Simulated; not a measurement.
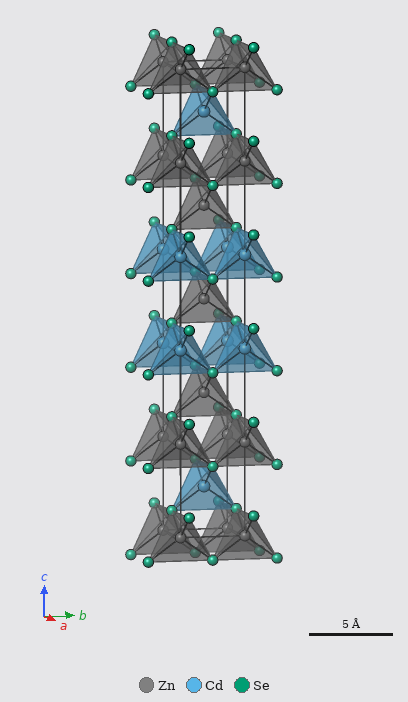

Figure 1. The structure as given in the input (polyhedral view of the cell 2 times as large as that of the calculation, set on its symmetry axes, seen slightly off an axis; polyhedra are completed across the faces of the cell). An atom can appear more than once, as a periodic image.

## Zn₃Cd₂Se₅: single-point calculation

System: Zn₃Cd₂Se₅ (I-4m2, 10 atoms in the cell).
Method: DFT PBE, scalar-relativistic, plane waves, PAW, no spin polarisation.

The structure was made by a generator, so it may or may not be a known phase. Figures and captions count atoms from 1; the log counts them from 0 in places.

Input file:
```yaml
crystal:
  lattice:
    - [-2.0203595, 2.0203595, 14.28609906]
    - [2.0203595, -2.0203595, 14.28609906]
    - [2.0203595, 2.0203595, -14.28609906]
  atoms:
    - { symbol: Zn, position: [0.2, 0.2, 0.0] }
    - { symbol: Zn, position: [0.8, 0.8, 0.0] }
    - { symbol: Zn, position: [0.0, 0.0, 0.0] }
    - { symbol: Cd, position: [0.6, 0.6, 0.0] }
    - { symbol: Cd, position: [0.4, 0.4, 0.0] }
    - { symbol: Se, position: [0.25, 0.75, 0.5] }
    - { symbol: Se, position: [0.85, 0.35, 0.5] }
    - { symbol: Se, position: [0.45, 0.95, 0.5] }
    - { symbol: Se, position: [0.05, 0.55, 0.5] }
    - { symbol: Se, position: [0.65, 0.15, 0.5] }
basis:
  ecutwfc: 420
kpoints:
  mp_grid: { grid: [6, 6, 6] }
hamiltonian:
  xc: pbe
scf:
  occupations: { method: gaussian, width: 0.1 }
  lower_state_search: "off"
output:
  forces: true
  stress: true
  eigenvalues: true
```

Hardware: 4 threads of Intel Xeon @ 2.50GHz (Skylake/Cascade Lake), 189 GiB of memory available, shared host.

Command:
```bash
dft run input.yaml --threads 4 --pin off --max-ram 8192MiB --backend cpu --events-out ev --progress --plain --runs-dir out
```

The program's output:
```
basis.fft_grid_basis auto: the FFT boxes are laid along the combinations [[1, 0, 1], [0, 1, 1], [0, 0, 1]] of the cell's own vectors, 4.041, 4.041 and 14.569 Å long. The dense box has 30×30×100 points. Along the cell's own vectors, as sized, it would have 100×100×100, 11.11 times as many. Of the 8 symmetry operations that the crystal satisfies within crystal.symmetry.tolerance (time reversal apart; of a slab, those that keep its plane) the dense box along the cell's own vectors carries 8, and the one as laid loses 6 of those. basis.fft_grid_basis: typed keeps the cell's own vectors: state it where this run's energies or levels are differenced outside the engine with another run's, or held beside a run that keeps those vectors.
Engine: dft, x86_64-unknown-linux-gnu
Pseudopotentials: kind: paw
Pseudopotential: Zn, paw, valence charge 12, recommended cutoff 420 eV (normal), Zn.paw
Pseudopotential: Cd, paw, valence charge 20, recommended cutoff 420 eV (normal), Cd.paw
Pseudopotential: Se, paw, valence charge 16, recommended cutoff 420 eV (normal), Se.paw
Functional definition: PBE
  parameter kappa = 0.804
  parameter beta = 0.06672455060314922
  exchange = pbe_x(kappa = kappa, mu = beta*pi^2/3)
  correlation = pbe_c(beta = beta)
Crystal: 10 atoms, lattice volume = 233.255 Å³
Basis set: ecut = 420 eV, 4587 PW (Γ), FFT grids on a1+a3, a2+a3, a3, exchange–correlation on 60×60×200 points (8 copies of the dense FFT grid, shifted against one another)
Bands: 94, of which v1, the nominal top of the filled ones, is band 78 counted from 1 (77 counted from 0)
Symmetry: 8 space group operations
Space group: I-4m2 (ITA 119), of the structure as read, at distance tolerance 6.2e-5 Å
k-points: 30 of 216 (time reversal used)
Non-local potential: Zn, projectors of the file, l = 0: 2, l = 1: 2, l = 2: 3, l = 3: 1
Non-local potential: Cd, projectors of the file, l = 0: 3, l = 1: 2, l = 2: 2, l = 3: 1
Non-local potential: Se, projectors of the file, l = 0: 2, l = 1: 2, l = 2: 3, l = 3: 1
PAW form: soft (Blöchl's): semilocal exchange-correlation on the pseudo side does not see the compensation charge
PAW one-centre angular grid: Zn, 590 points (default); XC on 64 Gauss nodes
PAW one-centre angular grid: Cd, 590 points (default); XC on 64 Gauss nodes
PAW one-centre angular grid: Se, 590 points (default); XC on 64 Gauss nodes
Initial density: superposition of atomic densities (neutral atoms: chi_scale 0, normalization atom), corrected by the library's trained network
Initial wavefunctions: pseudopotential atomic-orbital guess
Functional: x = pbe(κ = 0.804, μ = 0.2195149727645171), c = pbe(β = 0.06672455060314922)
SCF iter   1: F=—  HF=-53816.991714 eV  |F-HF|=—  |Δ(HF+E_count)|=         —  Δρ=7.12e-4  dr2=2.86e-3  ethr=1.77e-3  ⟨swp⟩=5.7  Hψ=9822  notcnv=0  defer=30
preconditioner: auto → Resta (q_TF=auto, 2.551 Å⁻¹)  ε∞=4.9  [insulator: Δε(μ)=1.082 eV  Ē_g=11.695 eV  σ=0.100 eV  W_gap=1.00  n_scr=70 (ndim 8)  ℏωp=23.1 eV  f_vac=0.136  D(μ)=0.00/eV (n_scr^D=0)  ε∞_Penn≈4.9]
SCF iter   2: F=—  HF=-53816.994774 eV  |F-HF|=—  |Δ(HF+E_count)|=   3.06e-3  Δρ=5.00e-4  dr2=8.78e-4  ethr=1.83e-6  ⟨swp⟩=2.2  Hψ=5616  notcnv=0  defer=34
SCF iter   3: F=—  HF=-53816.994714 eV  |F-HF|=—  |Δ(HF+E_count)|=   6.01e-5  Δρ=2.74e-4  dr2=1.64e-4  ethr=5.63e-7  ⟨swp⟩=2.0  Hψ=3817  notcnv=0
automatic band count: iteration 3 solves 90 bands in place of 94: the levels show a gap, and the empty bands left out lie too high to hold charge; the band table lists the bands solved (type scf.n_extra_bands for more)
SCF iter   4: F=—  HF=-53816.994691 eV  |F-HF|=—  |Δ(HF+E_count)|=   2.28e-5  Δρ=1.06e-4  dr2=2.32e-5  ethr=1.05e-7  ⟨swp⟩=2.0  Hψ=3577  notcnv=0
SCF iter   5: F=—  HF=-53816.994822 eV  |F-HF|=—  |Δ(HF+E_count)|=   1.30e-4  Δρ=5.16e-5  dr2=7.79e-6  ethr=1.49e-8  ⟨swp⟩=2.0  Hψ=3729  notcnv=0
SCF iter   6: F=—  HF=-53816.994831 eV  |F-HF|=—  |Δ(HF+E_count)|=   9.12e-6  Δρ=2.28e-5  dr2=1.45e-6  ethr=4.99e-9  ⟨swp⟩=2.0  Hψ=3874  notcnv=0
SCF iter   7: F=—  HF=-53816.994832 eV  |F-HF|=—  |Δ(HF+E_count)|=   1.62e-6  Δρ=6.54e-6  dr2=1.12e-7  ethr=9.32e-10  ⟨swp⟩=2.0  Hψ=4634  notcnv=0
SCF iter   8: F=-53816.994833 eV  HF=-53816.994833 eV  |F-HF|=1.44e-8  |Δ(HF+E_count)|=   2.26e-7  Δρ=3.15e-6  dr2=1.82e-8  ethr=6.41e-11  ⟨swp⟩=7.6  Hψ=11322  notcnv=0
SCF 1 converged in 8 iterations: F = -53816.994833 eV  dr2 = 1.82e-8
  greatest PAW one-centre occupation: 1.000 electrons in one spin orbital (limit 2), on the Cd atom at site 4 (counted from 0), in its partial waves of l = 0
SCF converged after 8 iterations
Free energy (F): -53816.994833 eV
Harris-Foulkes:  -53816.994833 eV  (|F-HF|=1.44e-8)
Internal energy: -53816.994833 eV  (E = F + TS)
E sigma→0 (E₀):  -53816.994833 eV
Fermi energy:    8.633143 eV
--- Per-component energies (eV) ---
  E_band       = -2807.374671
  E_kinetic    = 2007.330124
  E_local      = -25749.355967  (includes V_loc(G=0)·N_el)
  E_nonlocal   = -1070.513313
  E_hartree    = 12137.685159
  E_xc         = -1291.289757
  E_vxc        = -1097.155126  (∫ρ·V_xc dr)
  E_paw        = -23205.559928  (= ΣΔE_a)
  E_vpaw       = -1173.051781  (= ΣTr[D̂ρ^β])
  E_aug_tail   = -0.003965  (compensation charges beyond the density's cutoff)
  E_ewald      = -16645.287186
  E_smearing   = -0.000000  (= −TS)
  E_closure    = 0.000000  (closes the sum)
  Σ components = -53816.994833   (vs F -53816.994833, Δ=0.00e0)
--- Forces (eV/Å), atoms counted from 1 ---
  atom   1  Zn     0.00000000     0.00000000     0.06183068
  atom   2  Zn     0.00000000    -0.00000000    -0.06183068
  atom   3  Zn     0.00000000    -0.00000000     0.00000000
  atom   4  Cd     0.00000000     0.00000000    -0.00183693
  atom   5  Cd     0.00000000     0.00000000     0.00183693
  atom   6  Se    -0.00000000     0.00000000     0.00000000
  atom   7  Se    -0.00000000    -0.00000000    -1.73867913
  atom   8  Se    -0.00000000     0.00000000     1.73487760
  atom   9  Se    -0.00000000     0.00000000    -1.73487760
  atom  10  Se    -0.00000000     0.00000000     1.73867913
  max |Σ_I F_I| component: 4.44e-16 eV/Å
--- Stress (GPa, compression-positive) ---
        7.981352       0.000000      -0.000000
        0.000000       7.981352       0.000000
       -0.000000       0.000000       7.882718
  P = ⅓ Tr σ = 7.9485 GPa (79.485 kbar)
--- Band table (eV; the first three rows and the last of 30) ---
  k-point 0: bands = ["-93.8710", "-93.8710", "-54.9492", "-54.9492", "-54.9489", "-54.9489", "-54.9427", "-54.9427", "-38.8697", "-38.8697", "-38.8697", "-38.8697", "-38.8685", "-38.8685", "-38.8679", "-38.8679", "-38.8676", "-38.8676", "-38.8674", "-38.8674", "-38.8635", "-38.8635", "-38.8635", "-38.8635", "-38.8627", "-38.8627", "-38.8622", "-38.8621", "-38.8592", "-38.8592", "-38.8581", "-38.8558", "-38.8539", "-5.3476", "-5.0819", "-5.0376", "-4.6171", "-4.4434", "-0.2784", "-0.2784", "-0.2771", "-0.2771", "-0.1434", "-0.0594", "-0.0410", "0.0042", "0.1776", "0.1780", "1.4726", "1.5250", "1.5250", "1.5781", "1.5781", "1.5817", "1.6449", "1.6453", "1.6453", "1.7592", "1.7605", "1.8359", "1.8376", "1.8380", "1.8585", "3.7018", "3.7042", "5.7779", "5.8366", "5.9235", "5.9235", "5.9708", "5.9708", "7.0126", "7.0126", "7.2429", "7.2429", "8.0724", "8.0843", "8.0843", "9.1743", "11.1414", "11.1563", "11.4223", "11.4502", "11.8136", "11.9483", "12.5026", "12.5958", "13.8884", "13.8884", "13.9117"]
  k-point 1: bands = ["-93.8710", "-93.8710", "-54.9493", "-54.9493", "-54.9490", "-54.9490", "-54.9427", "-54.9427", "-38.8698", "-38.8698", "-38.8697", "-38.8697", "-38.8684", "-38.8684", "-38.8679", "-38.8678", "-38.8676", "-38.8676", "-38.8675", "-38.8674", "-38.8635", "-38.8635", "-38.8634", "-38.8634", "-38.8627", "-38.8627", "-38.8622", "-38.8622", "-38.8592", "-38.8592", "-38.8580", "-38.8558", "-38.8539", "-5.1472", "-4.9396", "-4.8960", "-4.5923", "-4.4017", "-0.2795", "-0.2700", "-0.2330", "-0.2083", "0.0196", "0.0315", "0.0572", "0.1185", "0.1211", "0.1287", "1.5311", "1.5371", "1.5564", "1.5712", "1.5768", "1.6251", "1.6254", "1.7261", "1.7361", "1.7883", "1.8104", "1.8198", "1.8201", "1.8315", "1.9052", "3.5245", "3.5252", "4.7455", "4.8094", "5.3357", "5.3529", "5.9054", "5.9447", "6.2443", "6.2982", "6.4061", "7.3549", "7.3616", "7.5039", "7.5747", "11.1494", "11.6230", "11.8267", "12.6126", "12.6401", "12.6688", "12.8761", "13.1384", "13.7538", "13.8833", "14.5246", "14.6474"]
  k-point 2: bands = ["-93.8710", "-93.8710", "-54.9495", "-54.9495", "-54.9493", "-54.9493", "-54.9426", "-54.9426", "-38.8700", "-38.8700", "-38.8698", "-38.8697", "-38.8682", "-38.8682", "-38.8677", "-38.8677", "-38.8677", "-38.8676", "-38.8675", "-38.8674", "-38.8634", "-38.8634", "-38.8634", "-38.8634", "-38.8627", "-38.8627", "-38.8622", "-38.8622", "-38.8592", "-38.8592", "-38.8578", "-38.8557", "-38.8540", "-4.7304", "-4.6581", "-4.6263", "-4.5449", "-4.2810", "-0.1646", "-0.1585", "-0.0759", "-0.0446", "-0.0014", "0.0223", "0.1923", "0.1972", "0.2964", "0.3075", "1.5699", "1.5981", "1.6424", "1.6504", "1.6509", "1.6643", "1.7342", "1.7362", "1.7765", "1.8052", "1.8267", "1.8372", "1.8413", "1.9149", "2.0051", "3.3147", "3.3170", "3.6635", "3.7539", "4.3007", "4.8945", "4.9117", "5.3535", "5.3681", "6.0929", "6.1327", "6.2517", "6.2745", "6.5480", "6.5495", "11.4331", "11.8110", "11.8821", "12.1420", "12.5600", "12.9833", "13.4213", "13.4955", "13.8220", "13.8909", "14.3029", "14.3316"]
  k-point 29: bands = ["-93.8710", "-93.8710", "-54.9492", "-54.9492", "-54.9489", "-54.9489", "-54.9427", "-54.9427", "-38.8697", "-38.8697", "-38.8697", "-38.8697", "-38.8685", "-38.8685", "-38.8679", "-38.8679", "-38.8676", "-38.8676", "-38.8675", "-38.8675", "-38.8635", "-38.8635", "-38.8635", "-38.8635", "-38.8627", "-38.8627", "-38.8622", "-38.8621", "-38.8592", "-38.8592", "-38.8581", "-38.8558", "-38.8539", "-5.2992", "-5.2349", "-4.8528", "-4.7280", "-4.4128", "-0.2783", "-0.2783", "-0.2771", "-0.2771", "-0.1532", "-0.0498", "-0.0427", "0.0069", "0.1777", "0.1780", "1.4758", "1.5273", "1.5273", "1.5618", "1.5737", "1.5737", "1.6475", "1.6475", "1.6485", "1.7400", "1.7859", "1.8360", "1.8379", "1.8585", "1.8692", "3.2815", "4.6423", "4.6475", "5.7728", "5.7728", "6.3471", "6.3471", "6.5258", "6.5258", "7.0592", "7.1008", "7.7493", "7.7493", "7.8335", "7.8335", "10.2230", "10.2336", "10.9932", "11.5762", "11.5850", "11.7498", "11.9067", "12.3136", "13.3846", "13.4329", "14.2550", "14.2550"]
```

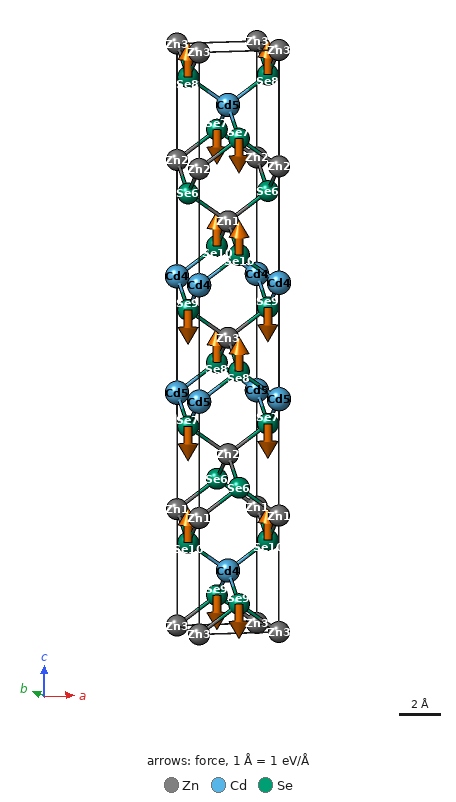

Figure 2. Forces on the atoms as orange arrows (ball-and-stick view of the cell 2 times as large as that of the calculation, set on its symmetry axes, seen slightly off an axis; atoms are numbered from 1 in the order of the input); the smallest are left out. The largest act on Se7, Se10 (1.74 eV/Å); Se8, Se9 (1.73 eV/Å). The geometry is not a stationary point of this energy.

Key numbers:

```json
{"quantity": "outcome", "value": "converged"}
{"quantity": "space group (tolerance 0.01 Å)", "value": "I-4m2 (119)"}
{"quantity": "electrons treated", "value": "156"}
{"quantity": "free energy", "value": "−53816.9948 eV"}
{"quantity": "Fermi energy", "value": "8.633 eV"}
{"quantity": "gap on the k-point mesh", "value": "1.09 eV"}
{"quantity": "pressure", "value": "7.95 GPa"}
{"quantity": "largest force (length of the vector)", "value": "1.739 eV/Å"}
{"quantity": "wall time", "value": "48 s (CPU time 91 s)"}
{"quantity": "peak memory", "value": "1 GiB"}
```

The cell is under a pressure of 7.9 GPa at this level, so it is not at its equilibrium volume.
